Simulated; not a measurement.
**ScBr3 monolayer in a perpendicular field**

Aim: how the ScBr3 monolayer screens a field along its normal, and what the field does to its bands. A positive field points along +c.

Calculated with an electronic-structure code; plane-wave DFT, PBE-D3(BJ), built-in PAW (set soft_1); PAW set soft_1.

## (1) Set-up

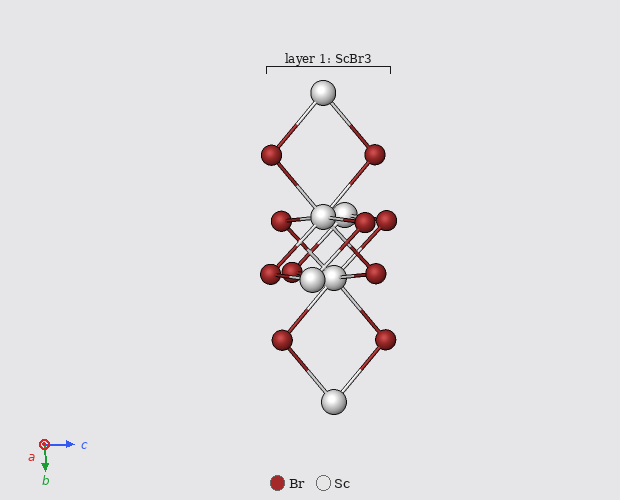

Start, viewed from the side, with the c axis across the page; bromine red, scandium white. Some periodic images of atoms are drawn too.

The cell holds 8 atoms: 6 Br and 2 Sc. Cell: a = 7.152 Å, b = 7.152 Å, c = 37.562 Å, α = 90.0°, β = 90.0°, γ = 120.0°. Vacuum lies along c.

## (2) Relaxing the slab

The starting cell is a guess, so the in-plane lattice and the atoms are relaxed first, with the slab cut off from its images along the normal.

Contents of input.yaml:

```yaml
crystal:
  lattice:
    - [7.1525, 0.0, 0.0]
    - [-3.57625, 6.1942467006, 0.0]
    - [0.0, 0.0, 37.5615400007]
  atoms:
    - { symbol: Br, position: [0.64, 0.0, 0.4565840485] }
    - { symbol: Br, position: [0.0, 0.64, 0.4565840485] }
    - { symbol: Br, position: [0.36, 0.36, 0.4565840485] }
    - { symbol: Sc, position: [0.3333333333, 0.6666666667, 0.5] }
    - { symbol: Sc, position: [0.6666666667, 0.3333333333, 0.5] }
    - { symbol: Br, position: [0.36, 0.0, 0.5434159515] }
    - { symbol: Br, position: [0.0, 0.36, 0.5434159515] }
    - { symbol: Br, position: [0.64, 0.64, 0.5434159515] }
  periodic: [true, true, false]
kpoints:
  mp_grid: { grid: [6, 6, 1] }
hamiltonian:
  xc: pbe
  dispersion: d3bj
  pseudopotentials: { kind: paw, paw: { folder: soft_1 } }
scf:
  occupations: { method: fermi_dirac, width: 0.05 }
  convergence: { dr2_threshold: 1.0e-09 }
relax:
  f_tol: 0.004
  max_steps: 90
  cell: {}
output:
  write_potential: true
  write_density: true
  volumetric_format: npy
```

Command:

```console
$ dft run input.yaml --threads 4 --pin off --max-ram 6144MiB --backend cpu --events-out ev --progress --plain --runs-dir out
```

Numbers of over 12 decimals in the logs are rounded to 6 here.

The log of the run:

```text
Warning: relax.cell: scf.convergence.dr2_threshold = 1e-9 eV is looser than the 4.54885473384e-10 eV advised for a relaxation that steers and ends on the stress (1e-10 eV for each atom of the cell: 8, times the square of relax.cell.stress_2d_tol = 0.05 N/m over 13.3 Å (the atoms' height at the walk's start and 5 Å past either face), 3.770e-2 GPa, over a crystal's default 0.05). What an SCF threshold leaves in a stress goes as its square root, and in the free energy as the threshold itself, and one threshold admits the most on a small cell: [figures from the program's tests cut] Set scf.convergence.dr2_threshold to 4.54885473384e-10 eV or tighter. [rest of the remark cut]
Engine: dft, x86_64-unknown-linux-gnu
Pseudopotentials: kind: paw
Pseudopotential: Br, paw, valence charge 7, recommended cutoff 420 eV (normal), soft_1/Br.paw
Pseudopotential: Sc, paw, valence charge 11, recommended cutoff 420 eV (normal), soft_1/Sc.paw
Functional definition: PBE
  parameter kappa = 0.804
  parameter beta = 0.066725
  exchange = pbe_x(kappa = kappa, mu = beta*pi^2/3)
  correlation = pbe_c(beta = beta)
Crystal: 8 atoms, lattice volume = 1664.140 Å³
Basis set: ecut = 420 eV, 32435 PW (Γ), exchange–correlation on 96×96×512 points (8 copies of the dense FFT grid, shifted against one another)
Bands: 40, of which v1, the nominal top of the filled ones, is band 32 counted from 1 (31 counted from 0)
Symmetry: 12 space group operations
Space group: P-31m (ITA 162), of the structure as read, at distance tolerance 1.2e-4 Å
k-points: 7 of 36
Non-local potential: Br, projectors of the file, l = 0: 2, l = 1: 2, l = 2: 2
Non-local potential: Sc, projectors of the file, l = 0: 3, l = 1: 2, l = 2: 3, l = 3: 1
PAW form: soft (Blöchl's): semilocal exchange-correlation on the pseudo side does not see the compensation charge
PAW one-centre angular grid: Br, 110 points (default); XC on 64 Gauss nodes
PAW one-centre angular grid: Sc, 590 points (default); XC on 64 Gauss nodes
Initial density: superposition of atomic densities (neutral atoms: chi_scale 0, normalization atom)
Initial wavefunctions: pseudopotential atomic-orbital guess
Functional: x = pbe(κ = 0.804, μ = 0.219515), c = pbe(β = 0.066725)
SCF iter   1: F=—  HF=-20986.604868 eV  |F-HF|=—  |Δ(HF+E_count)|=         —  Δρ=1.27e-2  dr2=5.47e0  ethr=3.10e-3  ⟨swp⟩=9.7  Hψ=1368  notcnv=0
preconditioner: auto → Resta (q_TF=auto, 1.585 Å⁻¹)  ε∞=1.5  [insulator: Δε(μ)=4.184 eV  Ē_g=8.683 eV  σ=0.050 eV  W_gap=1.00  n_scr=108 (ndim 8)  ℏωp=6.3 eV  f_vac=0.800  D(μ)=0.00/eV (n_scr^D=0)  ε∞_Penn≈1.5  vacuum switching on, ρ_ref=5.5e-3 e/Å³]
SCF iter   2: F=—  HF=-20985.797523 eV  |F-HF|=—  |Δ(HF+E_count)|=   8.07e-1  Δρ=1.01e-2  dr2=3.82e0  ethr=3.10e-3  ⟨swp⟩=3.4  Hψ=652  notcnv=0  defer=14
SCF iter   3: F=—  HF=-20985.321082 eV  |F-HF|=—  |Δ(HF+E_count)|=   4.76e-1  Δρ=3.89e-3  dr2=4.13e-1  ethr=3.10e-3  ⟨swp⟩=4.0  Hψ=498  notcnv=0  defer=14
SCF iter   4: F=—  HF=-20985.276594 eV  |F-HF|=—  |Δ(HF+E_count)|=   4.45e-2  Δρ=1.19e-3  dr2=1.81e-2  ethr=6.45e-4  ⟨swp⟩=3.0  Hψ=521  notcnv=0  defer=14
SCF iter   5: F=—  HF=-20985.284235 eV  |F-HF|=—  |Δ(HF+E_count)|=   7.64e-3  Δρ=4.78e-4  dr2=5.53e-3  ethr=2.83e-5  ⟨swp⟩=3.0  Hψ=532  notcnv=0  defer=14
SCF iter   6: F=—  HF=-20985.284109 eV  |F-HF|=—  |Δ(HF+E_count)|=   1.26e-4  Δρ=1.10e-4  dr2=2.98e-4  ethr=8.64e-6  ⟨swp⟩=3.9  Hψ=621  notcnv=0  defer=14
SCF iter   7: F=—  HF=-20985.284079 eV  |F-HF|=—  |Δ(HF+E_count)|=   2.95e-5  Δρ=3.29e-5  dr2=2.61e-5  ethr=4.66e-7  ⟨swp⟩=2.9  Hψ=493  notcnv=0  defer=14
SCF iter   8: F=—  HF=-20985.284034 eV  |F-HF|=—  |Δ(HF+E_count)|=   4.58e-5  Δρ=5.09e-6  dr2=6.38e-7  ethr=4.08e-8  ⟨swp⟩=2.6  Hψ=530  notcnv=0  defer=14
SCF iter   9: F=—  HF=-20985.284070 eV  |F-HF|=—  |Δ(HF+E_count)|=   3.63e-5  Δρ=1.23e-6  dr2=3.50e-8  ethr=9.97e-10  ⟨swp⟩=2.1  Hψ=461  notcnv=0  defer=14
SCF iter  10: F=-20985.284070 eV  HF=-20985.284070 eV  |F-HF|=2.36e-10  |Δ(HF+E_count)|=   4.04e-9  Δρ=1.70e-7  dr2=8.47e-10  ethr=1.56e-12  ⟨swp⟩=8.7  Hψ=2216  notcnv=0
SCF 1 converged in 10 iterations: F = -20985.284070 eV  dr2 = 8.47e-10
  greatest PAW one-centre occupation: 0.998 electrons in one spin orbital (limit 2), on the Sc atom at site 4 (counted from 0), in its partial waves of l = 0
relax step   1: F+E_penalty+E_count = -20985.28406990 eV  Δ(F+E_penalty+E_count) = +0.000e0 eV  max|allowed force component| = 8.877e-1 eV/Å  Δτ_max = 0.0000 Å  P = -3.475 N/m  Ω = 1664.140 Å³  fix = [c, alpha, beta]  reactions: c +0.000 N/m  (10 SCF iters, accepted)
Crystal: 8 atoms, lattice volume = 1619.456 Å³
Basis set: ecut = 420 eV, 31667 PW (Γ), exchange–correlation on 96×96×512 points (8 copies of the dense FFT grid, shifted against one another)
Initial density: handed on by an earlier stage of this run
Initial wavefunctions: those handed on with the density
iter 1 solved again at ethr=1.68e-3 eV; its pass at ethr=3.10e-3 eV (dr2=1.08e0 eV) is discarded
SCF iter   1: F=—  HF=-20986.173227 eV  |F-HF|=—  |Δ(HF+E_count)|=         —  Δρ=4.74e-3  dr2=1.16e0  ethr=1.68e-3  ⟨swp⟩=1.9  Hψ=1539  notcnv=0  defer=1
preconditioner: auto → Resta (q_TF=auto, 1.592 Å⁻¹)  ε∞=1.7  [insulator: Δε(μ)=2.753 eV  Ē_g=7.516 eV  σ=0.050 eV  W_gap=1.00  n_scr=108 (ndim 8)  ℏωp=6.4 eV  f_vac=0.814  D(μ)=0.00/eV (n_scr^D=0)  ε∞_Penn≈1.7  vacuum switching on, ρ_ref=4.1e-3 e/Å³]
SCF iter   2: F=—  HF=-20986.063137 eV  |F-HF|=—  |Δ(HF+E_count)|=   1.10e-1  Δρ=3.75e-3  dr2=5.15e-1  ethr=1.68e-3  ⟨swp⟩=4.6  Hψ=719  notcnv=0
SCF iter   3: F=—  HF=-20985.945461 eV  |F-HF|=—  |Δ(HF+E_count)|=   1.18e-1  Δρ=9.54e-4  dr2=1.30e-2  ethr=8.04e-4  ⟨swp⟩=3.0  Hψ=558  notcnv=0  defer=14
SCF iter   4: F=—  HF=-20985.944069 eV  |F-HF|=—  |Δ(HF+E_count)|=   1.39e-3  Δρ=5.50e-4  dr2=7.94e-3  ethr=2.03e-5  ⟨swp⟩=2.7  Hψ=561  notcnv=0  defer=14
SCF iter   5: F=—  HF=-20985.942270 eV  |F-HF|=—  |Δ(HF+E_count)|=   1.80e-3  Δρ=9.16e-5  dr2=2.51e-4  ethr=1.24e-5  ⟨swp⟩=3.4  Hψ=604  notcnv=0  defer=14
SCF iter   6: F=—  HF=-20985.942248 eV  |F-HF|=—  |Δ(HF+E_count)|=   2.25e-5  Δρ=2.42e-5  dr2=1.51e-5  ethr=3.92e-7  ⟨swp⟩=2.1  Hψ=408  notcnv=0  defer=14
SCF iter   7: F=—  HF=-20985.942201 eV  |F-HF|=—  |Δ(HF+E_count)|=   4.69e-5  Δρ=7.39e-6  dr2=1.37e-6  ethr=2.36e-8  ⟨swp⟩=2.7  Hψ=515  notcnv=0  defer=14
SCF iter   8: F=—  HF=-20985.942243 eV  |F-HF|=—  |Δ(HF+E_count)|=   4.17e-5  Δρ=2.92e-6  dr2=2.06e-7  ethr=2.15e-9  ⟨swp⟩=2.7  Hψ=490  notcnv=0  defer=14
SCF iter   9: F=-20985.942243 eV  HF=-20985.942243 eV  |F-HF|=7.35e-10  |Δ(HF+E_count)|=   2.71e-8  Δρ=1.97e-7  dr2=4.26e-10  ethr=1.56e-12  ⟨swp⟩=10.7  Hψ=2655  notcnv=0
[...]
SCF iter   3: F=—  HF=-20986.109239 eV  |F-HF|=—  |Δ(HF+E_count)|=   2.54e-3  Δρ=3.27e-4  dr2=2.00e-3  ethr=2.24e-5  ⟨swp⟩=3.0  Hψ=639  notcnv=0
SCF iter   4: F=—  HF=-20986.109008 eV  |F-HF|=—  |Δ(HF+E_count)|=   2.31e-4  Δρ=7.63e-5  dr2=8.76e-5  ethr=3.13e-6  ⟨swp⟩=3.0  Hψ=463  notcnv=0
SCF iter   5: F=—  HF=-20986.109036 eV  |F-HF|=—  |Δ(HF+E_count)|=   2.83e-5  Δρ=1.51e-5  dr2=3.30e-6  ethr=1.37e-7  ⟨swp⟩=2.3  Hψ=452  notcnv=0
SCF iter   6: F=—  HF=-20986.109078 eV  |F-HF|=—  |Δ(HF+E_count)|=   4.16e-5  Δρ=2.13e-6  dr2=9.88e-8  ethr=5.15e-9  ⟨swp⟩=3.6  Hψ=606  notcnv=0
SCF iter   7: F=—  HF=-20986.109078 eV  |F-HF|=—  |Δ(HF+E_count)|=   4.45e-8  Δρ=6.92e-7  dr2=5.61e-9  ethr=1.54e-10  ⟨swp⟩=2.1  Hψ=445  notcnv=0
SCF iter   8: F=-20986.109078 eV  HF=-20986.109078 eV  |F-HF|=5.53e-10  |Δ(HF+E_count)|=   8.48e-9  Δρ=1.38e-7  dr2=3.40e-10  ethr=1.56e-12  ⟨swp⟩=10.9  Hψ=2118  notcnv=0
SCF 3 converged in 8 iterations: F = -20986.109078 eV  dr2 = 3.40e-10
relax step   3: F+E_penalty+E_count = -20986.10907799 eV  Δ(F+E_penalty+E_count) = -1.668e-1 eV  max|allowed force component| = 2.265e-2 eV/Å  Δτ_max = 0.0729 Å  P = -0.890 N/m  Ω = 1554.828 Å³  energy of the carried Pulay correction = +4.762e-4 eV  fix = [c, alpha, beta]  reactions: c -0.000 N/m  (8 SCF iters, accepted)
[...]
relax step   4: F+E_penalty+E_count = -20986.19520932 eV  Δ(F+E_penalty+E_count) = -8.613e-2 eV  max|allowed force component| = 5.328e-2 eV/Å  Δτ_max = 0.0709 Å  P = +0.035 N/m  Ω = 1455.038 Å³  energy of the carried Pulay correction = +9.402e-4 eV  fix = [c, alpha, beta]  reactions: c +0.000 N/m  (8 SCF iters, accepted)
[...]
relax step   5: F+E_penalty+E_count = -20986.20334357 eV  Δ(F+E_penalty+E_count) = -8.134e-3 eV  max|allowed force component| = 6.818e-3 eV/Å  Δτ_max = 0.0509 Å  P = +0.007 N/m  Ω = 1443.063 Å³  energy of the carried Pulay correction = +9.979e-4 eV  fix = [c, alpha, beta]  reactions: c +0.000 N/m  (8 SCF iters, accepted)
[...]
relax step   6: F+E_penalty+E_count = -20986.20339787 eV  Δ(F+E_penalty+E_count) = -5.430e-5 eV  max|allowed force component| = 1.120e-4 eV/Å  Δτ_max = 0.0025 Å  P = +0.001 N/m  Ω = 1445.120 Å³  energy of the carried Pulay correction = +9.880e-4 eV  fix = [c, alpha, beta]  reactions: c +0.000 N/m  (7 SCF iters, accepted)
Basis set: ecut = 420 eV, 28241 PW (Γ), exchange–correlation on 90×90×512 points (8 copies of the dense FFT grid, shifted against one another)
Initial wavefunctions: pseudopotential atomic-orbital guess (no wavefunctions were taken with the density)
iter 1 solved again at ethr=5.56e-8 eV; its pass at ethr=3.10e-3 eV (dr2=3.56e-5 eV) is discarded
SCF iter   1: F=—  HF=-20986.202158 eV  |F-HF|=—  |Δ(HF+E_count)|=         —  Δρ=2.42e-5  dr2=8.81e-7  ethr=5.56e-8  ⟨swp⟩=6.0  Hψ=2779  notcnv=0
preconditioner: auto → Resta (q_TF=auto, 1.623 Å⁻¹)  ε∞=1.7  [insulator: Δε(μ)=3.007 eV  Ē_g=8.084 eV  σ=0.050 eV  W_gap=1.00  n_scr=108 (ndim 8)  ℏωp=6.8 eV  f_vac=0.808  D(μ)=0.00/eV (n_scr^D=0)  ε∞_Penn≈1.7  vacuum switching on, ρ_ref=4.7e-3 e/Å³]
SCF iter   2: F=—  HF=-20986.202242 eV  |F-HF|=—  |Δ(HF+E_count)|=   8.33e-5  Δρ=1.24e-5  dr2=2.33e-7  ethr=1.38e-9  ⟨swp⟩=2.9  Hψ=572  notcnv=0
SCF iter   3: F=—  HF=-20986.202243 eV  |F-HF|=—  |Δ(HF+E_count)|=   1.57e-6  Δρ=7.68e-7  dr2=7.26e-9  ethr=3.63e-10  ⟨swp⟩=2.9  Hψ=591  notcnv=0
SCF iter   4: F=—  HF=-20986.202243 eV  |F-HF|=—  |Δ(HF+E_count)|=   1.85e-9  Δρ=2.84e-7  dr2=1.51e-9  ethr=1.56e-12  ⟨swp⟩=15.1  Hψ=2285  notcnv=0
SCF iter   5: F=-20986.202243 eV  HF=-20986.202243 eV  |F-HF|=1.06e-9  |Δ(HF+E_count)|=  6.98e-10  Δρ=1.38e-7  dr2=2.72e-10  ethr=1.56e-12  ⟨swp⟩=8.0  Hψ=1628  notcnv=0
SCF 7 converged in 5 iterations: F = -20986.202243 eV  dr2 = 2.72e-10
relax step   7: F+E_penalty+E_count = -20986.20224315 eV  Δ(F+E_penalty+E_count) = +1.155e-3 eV  max|allowed force component| = 9.155e-5 eV/Å  Δτ_max = 0.0000 Å  P = +0.001 N/m  Ω = 1445.120 Å³  fix = [c, alpha, beta]  reactions: c +0.000 N/m  stress off target by 1.32e-3 N/m on what of the cell is left free  SCF on the basis re-selected at this cell (its energy is not comparable with the rows above)  (5 SCF iters)
basis re-selected at this cell: Δ(F+E_penalty+E_count) = +1.155e-3 eV, ΔP = +0.001 N/m vs the last step (what re-selecting the basis moved, of the pressure what is left beyond the Pulay correction that the steps carried, after the strain that the cell walked since its last selection, with what the two solves' SCF thresholds leave and, on support functions, any second-order correction that the steps lacked; it is no measure of the basis error at this ecutwfc). The dense FFT grid was sized anew with the basis: this SCF ran on 45×45×256 points, the steps before it on 48×48×256, so part of this shift can come from that change (see relax.cell in the input reference). [rest of the remark cut]
SCF converged after 5 iterations
Free energy (F): -20986.202243 eV
Harris-Foulkes:  -20986.202243 eV  (|F-HF|=1.06e-9)
Internal energy: -20986.202243 eV  (E = F + TS)
E sigma→0 (E₀):  -20986.202243 eV
Fermi energy:    -5.711279 eV
--- Per-component energies (eV) ---
  E_band       = -1191.522329
  E_kinetic    = 1201.826619
  E_local      = -78932.683400  (includes V_loc(G=0)·N_el)
  E_nonlocal   = 590.344257
  E_hartree    = 38593.703625
  E_xc         = -1353.987750
  E_vxc        = -865.139395  (∫ρ·V_xc dr)
  E_paw        = -15861.254256  (= ΣΔE_a)
  E_vpaw       = -373.275995  (= ΣTr[D̂ρ^β])
  E_aug_tail   = 0.000078  (compensation charges beyond the density's cutoff)
  E_ewald      = 34777.317713
  E_disp       = -1.469129  (pairwise vdW)
  E_smearing   = -0.000000  (= −TS)
  E_closure    = 0.000000  (closes the sum)
  Σ components = -20986.202243   (vs F -20986.202243, Δ=0.00e0)
--- Forces (eV/Å), atoms counted from 1 ---
  atom   1  Br    -0.00003496    -0.00000000    -0.00009155
  atom   2  Br     0.00001748    -0.00003027    -0.00009155
  atom   3  Br     0.00001748     0.00003027    -0.00009155
  atom   4  Sc    -0.00000000    -0.00000000    -0.00000000
  atom   5  Sc     0.00000000     0.00000000     0.00000000
  atom   6  Br     0.00003496     0.00000000     0.00009155
  atom   7  Br    -0.00001748     0.00003027     0.00009155
  atom   8  Br    -0.00001748    -0.00003027     0.00009155
  max |Σ_I F_I| component: 4.62e-18 eV/Å
--- 2D stress c σ (N/m, compression-positive) ---
        0.001317       0.000000      -0.000000
        0.000000       0.001317      -0.000000
       -0.000000      -0.000000       0.000000
  P = ½ c Tr σ = 0.0013 N/m
--- Band table (eV; the first three rows and the last of 7) ---
  k-point 0: bands = [... 28 lower, -7.4659, -7.4659, -7.1873, -7.1873, -3.8750, -3.8750, -3.8477, -3.7787, ... 4 higher]
  k-point 1: bands = [... 28 lower, -7.5368, -7.4632, -7.4612, -7.2508, -3.9666, -3.9011, -3.8509, -3.6461, ... 4 higher]
  k-point 2: bands = [... 28 lower, -7.8326, -7.5630, -7.4499, -7.3079, -4.0823, -4.0508, -3.8078, -3.6550, ... 4 higher]
  k-point 6: bands = [... 28 lower, -7.7043, -7.6719, -7.4477, -7.4477, -4.1511, -4.1511, -3.9365, -3.6473, ... 4 higher]
--- Relaxed structure (6 steps of the walk, 6 accepted, 1 SCFs on fresh bases) ---
  F+E_penalty+E_count = -20986.20224315 eV   max|allowed force component| = 9.155e-5 eV/Å   (the final SCF, on the basis selected at the relaxed cell)
  cell:  # Å, volume = 1445.1195 Å³
    - [6.665226, 0.0, 0]
    - [-3.332613, 5.772255, 0]
    - [0, 0, 37.5615400007]
  atoms:
    - { symbol: Br, position: [0.648405, -1.4002699277486217e-19, 0.459172] }
    - { symbol: Br, position: [0, 0.648405, 0.459172] }
    - { symbol: Br, position: [0.351595, 0.351595, 0.459172] }
    - { symbol: Sc, position: [0.333333, 0.666667, 0.5] }
    - { symbol: Sc, position: [0.666667, 0.333333, 0.5] }
    - { symbol: Br, position: [0.351595, -1.4002699277486217e-19, 0.540828] }
    - { symbol: Br, position: [0, 0.351595, 0.540828] }
    - { symbol: Br, position: [0.648405, 0.648405, 0.540828] }
```

Elapsed: 57 s, on 4 threads of Intel Xeon Platinum 8488C (Sapphire Rapids), shared host; peak memory 2.3 GiB; 3.5 min of CPU time.

The steps of the relaxation:

```csv
step,energy less that of the first step (eV),largest force component (eV/Å),volume (Å³)
1,0.0000,0.8877,1664.14
2,-0.6582,0.2884,1619.46
3,-0.8250,0.0226,1554.83
4,-0.9111,0.0533,1455.04
5,-0.9193,0.0068,1443.06
6,-0.9193,0.0001,1445.12
7*,-0.9182,0.0001,1445.12
```

Relaxation steps marked * repeat the geometry before them on a plane-wave basis chosen anew for their cell, so energy and pressure can jump there.

Forces are held to the 12 operations that the run works with; a distortion that breaks them can't arise in this run.

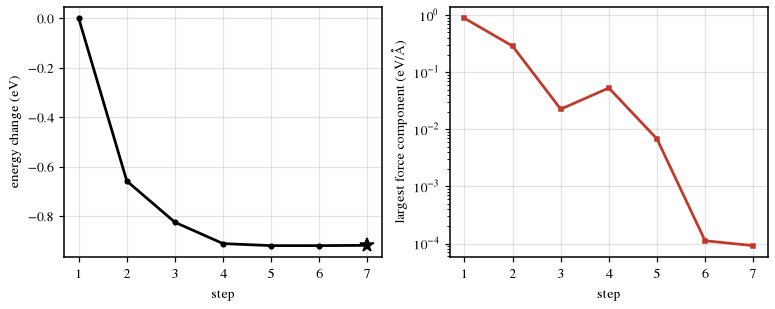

Energy and largest force along the relaxation. Stars mark steps on a basis chosen anew.

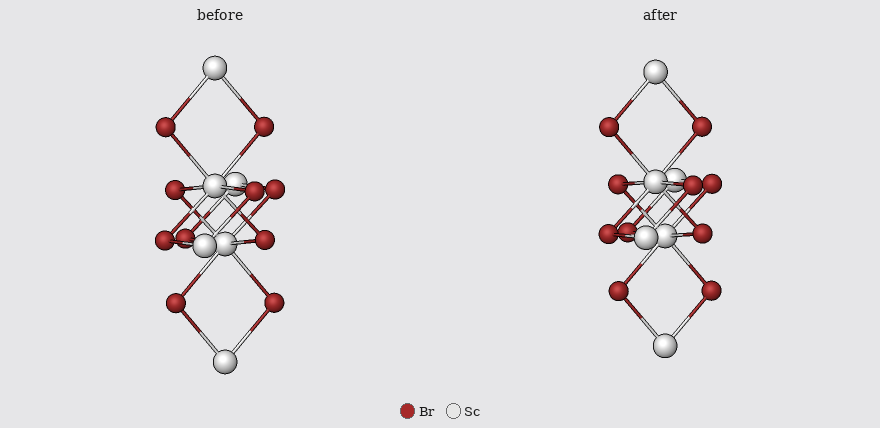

The structure before and after the relaxation, drawn at the same scale.

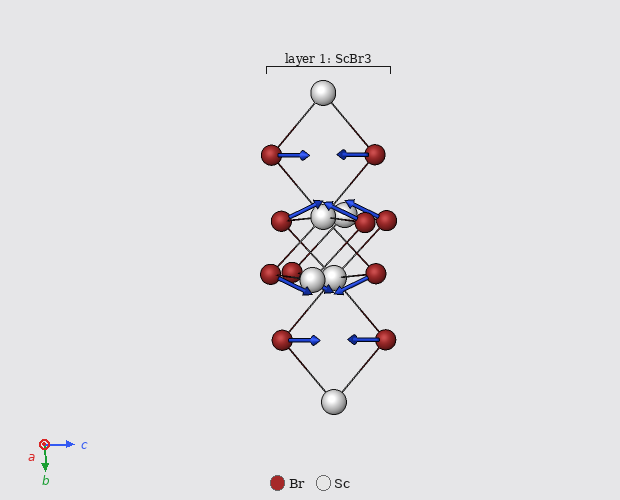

Displacements in the relaxation, exaggerated, measured against the changing cell; the longest in the cell stands for 0.11 Å. Some periodic images of atoms are drawn too.

```csv
cell as run,before,after,change
a (Å),7.152,6.665,-6.8 %
b (Å),7.152,6.665,-6.8 %
```

The atoms that moved most (Å, along periodic axes as changes of fractional coordinates times the final cell, across vacuum about the mean position):

```csv
atom,dx,dy,dz,length
Br7,0.028,-0.049,-0.097,0.112
Br3,-0.028,-0.049,0.097,0.112
Br6,-0.056,0.000,-0.097,0.112
Br2,-0.028,0.049,0.097,0.112
Br8,0.028,0.049,-0.097,0.112
Br1,0.056,0.000,0.097,0.112
```

Numbers from this step:

```yaml
gap_on_the_k_mesh: 3.007 eV
```

The lattice constant a goes from 7.152 to 6.665 Å.

(Part 1 of 2 ends here.)

[Logs are printed without paths, hosts, clocks, repeated set-up lines and the standing remarks that a program may print on its own settings, such as how far it seeks lower states.]

[Hosts, paths, dates, database ids (printed as entryN), source tags and the programs' standing remarks are cut or masked in the printed files.]

[Maps of the electrostatic potential energy from the program leave out the sawtooth potential of an applied field or a dipole correction, so their vacuum need not be flat; planar profiles and work functions include it.]
